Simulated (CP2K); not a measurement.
**C2H7BFN (SMILES CBC(N)F) at GFN1-xTB**

What is the vertical ionisation energy of C2H7BFN at GFN1-xTB? Input form: an ASE script.

The calculation is run with CP2K 2026.2.

5 further runs of the same task are left out: 1 that didn't finish, 4 set aside as unsound or not needed.

## Step 1: Starting point

The species is C2H7BFN (12 atoms), meant as a singlet with charge 0. SMILES: `CBC(N)F`. The shape is that of a GFN2-xTB optimisation. This is one conformer, not always the lowest.

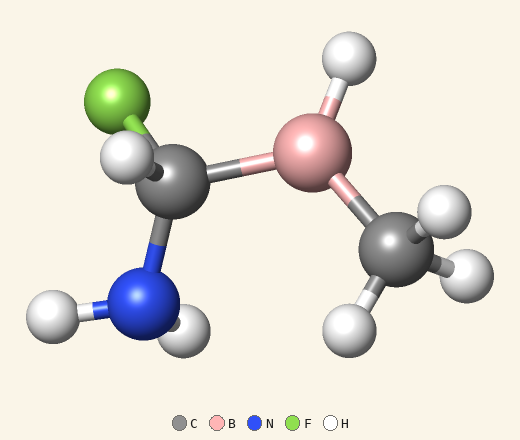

The structure, seen from a chosen angle (carbon grey, boron pink, nitrogen blue, fluorine green, hydrogen white).

## Step 2: Energy and forces at GFN1-xTB

Contents of run.py:

```python
import numpy as np
from ase import Atoms
from ase.calculators.cp2k import CP2K

atoms = Atoms(['C', 'B', 'C', 'N', 'F', 'H', 'H', 'H', 'H', 'H', 'H', 'H'],
              positions=[(-1.464180, -0.558260, 0.612260),
                         (-0.123380, 0.168660, 0.946990),
                         (0.806230, 0.672810, -0.241270),
                         (0.836530, -0.155040, -1.397450),
                         (2.136580, 0.951960, 0.209440),
                         (-2.308810, -0.069300, 1.096560),
                         (-1.446770, -1.567880, 1.023560),
                         (-1.673360, -0.634850, -0.450890),
                         (0.207740, 0.376000, 2.047490),
                         (0.438280, 1.669760, -0.543970),
                         (1.166750, -1.087040, -1.175950),
                         (1.424390, 0.233190, -2.126760)])
atoms.set_cell([16.4, 15.2, 16.2])
atoms.center()
cp2k_input = """
&FORCE_EVAL
  METHOD QUICKSTEP
  &DFT
    CHARGE 0
    MULTIPLICITY 1
    ! Quickstep
    &QS
      METHOD XTB
      EPS_DEFAULT 1.0E-10
      &XTB
        GFN_TYPE 1
        CHECK_ATOMIC_CHARGES F
      &END XTB
    &END QS
    &POISSON
      PERIODIC NONE
      POISSON_SOLVER ANALYTIC
    &END POISSON
    &SCF
      SCF_GUESS ATOMIC
      EPS_SCF 1.0E-07
      MAX_SCF 50
      &OT ON
        MINIMIZER DIIS
        PRECONDITIONER FULL_ALL
      &END OT
      &OUTER_SCF
        EPS_SCF 1.0E-07
        MAX_SCF 8
      &END OUTER_SCF
    &END SCF
    ! extra output
    &PRINT
      &MOMENTS
        PERIODIC F
        REFERENCE COM
        MAX_MOMENT 1
      &END MOMENTS
      &MO_CUBES
        NLUMO 5
        NHOMO -1
        WRITE_CUBE F
      &END MO_CUBES
      &HIRSHFELD OFF
      &END HIRSHFELD
    &END PRINT
  &END DFT
  &SUBSYS
  &END SUBSYS
&END FORCE_EVAL
"""
calc = CP2K(command="cp2k.psmp -s", label="mol", inp=cp2k_input, basis_set=None, basis_set_file=None, potential_file=None, pseudo_potential=None, xc=None, cutoff=None, max_scf=None, charge=None, uks=False,
            force_eval_method=None, print_level="LOW", poisson_solver=None, stress_tensor=False)
atoms.calc = calc
print("E / eV:", round(atoms.get_potential_energy(), 6))
forces = atoms.get_forces()
print(np.array2string(forces, precision=5, suppress_small=True))
print("largest force / (eV/A): %.4f" % np.linalg.norm(forces, axis=1).max())
```

The run is started by

```bash
$ OMP_NUM_THREADS=1 python run.py
```

Standard output:

```text
E / eV: -483.040842
[[-0.01415  0.055    0.13766]
 [ 0.15031 -0.14283 -0.70985]
 [ 0.26592  0.32975  0.23769]
 [ 0.03452 -0.16688  0.01055]
 [-0.57691 -0.31225 -0.28013]
 [-0.04742  0.07665  0.02568]
 [ 0.06888 -0.0755   0.03016]
 [ 0.03111  0.02017 -0.12536]
 [ 0.06077  0.0738   0.43599]
 [-0.00581 -0.01313  0.01153]
 [ 0.03511  0.06895  0.06319]
 [-0.00233  0.08626  0.16289]]
largest force / (eV/A): 0.7395
```

mol.out, cut to the lines that bear on the results:

```text
CP2K| version string:                                       CP2K version 2026.2
[...]
 GLOBAL| Method name                                                        CP2K
[...]
 GLOBAL| Run type                                                   ENERGY_FORCE
[...]
 *** WARNING in qs_kind_types.F:2330 :: Information provided in the input ***
 *** file regarding BASIS for KIND <C> will be ignored!                   ***
 *** WARNING in qs_kind_types.F:2330 :: Information provided in the input ***
 *** file regarding BASIS for KIND <B> will be ignored!                   ***
 *** WARNING in qs_kind_types.F:2330 :: Information provided in the input ***
 *** file regarding BASIS for KIND <N> will be ignored!                   ***
 *** WARNING in qs_kind_types.F:2330 :: Information provided in the input ***
 *** file regarding BASIS for KIND <F> will be ignored!                   ***
[...]
 ENERGY| Total FORCE_EVAL ( QS ) energy [hartree]            -17.751425070951754
[...]
```

It took 1 s on 1 thread of Arm Neoverse V1, shared host.

## Step 3: The doublet cation

Contents of calc.py:

```python
import numpy as np
from ase import Atoms
from ase.calculators.cp2k import CP2K

atoms = Atoms(['C', 'B', 'C', 'N', 'F', 'H', 'H', 'H', 'H', 'H', 'H', 'H'],
              positions=[(-1.464180, -0.558260, 0.612260),
                         (-0.123380, 0.168660, 0.946990),
                         (0.806230, 0.672810, -0.241270),
                         (0.836530, -0.155040, -1.397450),
                         (2.136580, 0.951960, 0.209440),
                         (-2.308810, -0.069300, 1.096560),
                         (-1.446770, -1.567880, 1.023560),
                         (-1.673360, -0.634850, -0.450890),
                         (0.207740, 0.376000, 2.047490),
                         (0.438280, 1.669760, -0.543970),
                         (1.166750, -1.087040, -1.175950),
                         (1.424390, 0.233190, -2.126760)])
atoms.set_cell([16.4, 15.2, 16.2])
atoms.center()
template = """
&FORCE_EVAL
   METHOD Quickstep
   &DFT
      CHARGE 1
      MULTIPLICITY 2
      UKS T
      &QS
         METHOD XTB
         EPS_DEFAULT 1.0E-10
         &XTB
            GFN_TYPE 1
            CHECK_ATOMIC_CHARGES F
         &END XTB
      &END QS
      &POISSON
         PERIODIC NONE
         POISSON_SOLVER ANALYTIC
      &END POISSON
      &SCF
         SCF_GUESS ATOMIC
         EPS_SCF 1.0E-07
         MAX_SCF 40
         &OT
            MINIMIZER DIIS
            PRECONDITIONER FULL_SINGLE_INVERSE
         &END OT
         &OUTER_SCF
            EPS_SCF 1.0E-07
            MAX_SCF 5
         &END OUTER_SCF
      &END SCF
      &PRINT
         &MOMENTS
            PERIODIC F
            REFERENCE COM
            MAX_MOMENT 1
         &END MOMENTS
         &MO_CUBES
            NLUMO 5
            NHOMO -1
            WRITE_CUBE F
         &END MO_CUBES
         &HIRSHFELD OFF
         &END HIRSHFELD
      &END PRINT
   &END DFT
   &SUBSYS
   &END SUBSYS
&END FORCE_EVAL
"""
cp2k = CP2K(command="cp2k.psmp -s", label="run", inp=template, basis_set=None, basis_set_file=None, potential_file=None, pseudo_potential=None, xc=None, cutoff=None, max_scf=None, charge=None, uks=False,
            force_eval_method=None, print_level="LOW", poisson_solver=None, stress_tensor=False)
atoms.calc = cp2k
print("E / eV:", round(atoms.get_potential_energy(), 6))
forces = atoms.get_forces()
print(np.array2string(forces, precision=5, suppress_small=True))
print("largest force / (eV/A): %.4f" % np.linalg.norm(forces, axis=1).max())
```

The run is started by

```bash
$ OMP_NUM_THREADS=1 python calc.py
```

Standard output:

```text
E / eV: -467.787504
[[ 0.91294  0.44076  0.02909]
 [-1.74873 -0.97837 -0.1266 ]
 [ 1.9883   1.08024 -1.1005 ]
 [ 0.71601  0.01624  1.31746]
 [-1.78168 -0.93835 -0.3004 ]
 [-0.07898  0.2445   0.0162 ]
 [ 0.15337 -0.1609   0.00686]
 [-0.27173 -0.0829  -0.05648]
 [ 0.52785  0.27035  0.32777]
 [-0.08867  0.02116  0.25497]
 [ 0.18634 -0.15353  0.00309]
 [-0.51502  0.24081 -0.37145]]
largest force / (eV/A): 2.5162
```

run.out, cut to the lines that bear on the results:

```text
CP2K| version string:                                       CP2K version 2026.2
[...]
 GLOBAL| Method name                                                        CP2K
[...]
 GLOBAL| Run type                                                   ENERGY_FORCE
[...]
 *** WARNING in qs_kind_types.F:2330 :: Information provided in the input ***
 *** file regarding BASIS for KIND <C> will be ignored!                   ***
 *** WARNING in qs_kind_types.F:2330 :: Information provided in the input ***
 *** file regarding BASIS for KIND <B> will be ignored!                   ***
 *** WARNING in qs_kind_types.F:2330 :: Information provided in the input ***
 *** file regarding BASIS for KIND <N> will be ignored!                   ***
 *** WARNING in qs_kind_types.F:2330 :: Information provided in the input ***
 *** file regarding BASIS for KIND <F> will be ignored!                   ***
[...]
 ENERGY| Total FORCE_EVAL ( QS ) energy [hartree]            -17.190875200657164
[...]
```

Run time: 2.3 s. Hardware: 1 thread of Arm Neoverse V1, shared host.

## Step 4: Summary of results

At GFN1-xTB:

| quantity | value |
| --- | --- |
| singlet C2H7BFN: total energy | -17.75143 Eh |
| singlet C2H7BFN: dipole moment (from atomic charges alone) | 2.13 D |
| singlet C2H7BFN: HOMO energy | -11.67 eV |
| singlet C2H7BFN: dispersion energy | -8.61 kJ/mol |
| doublet cation: total energy | -17.19088 Eh |
| doublet cation: HOMO energy (highest over α and β) | -18.44 eV |
| doublet cation: dispersion energy | -8.61 kJ/mol |
| vertical ionisation energy (to the doublet cation) | 15.253 eV |

The vertical ionisation energy comes to 15.25 eV (352 kcal/mol). xTB total energies overstate such differences by several eV unless an empirical shift is taken off; none is applied here. The dipole (singlet C2H7BFN) comes from point charges on the atoms alone, without atomic dipoles, so it is partial.
